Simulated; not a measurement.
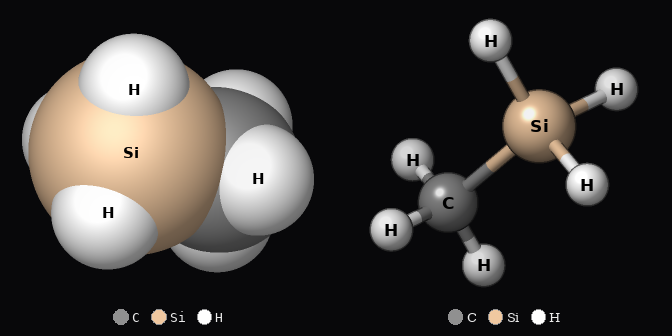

Source: calculation with the program.

The same structure drawn twice, from different directions.

Description:

The molecule is CH₆Si. The point group is C3v. Coordination: 1 C tetrahedral; 1 Si tetrahedral.

The PBE0-D4/def2-TZVP relaxation behind this (8 atoms in its input) took 1.8 s of wall time on 2 threads (processor not recorded). The program was a development build.
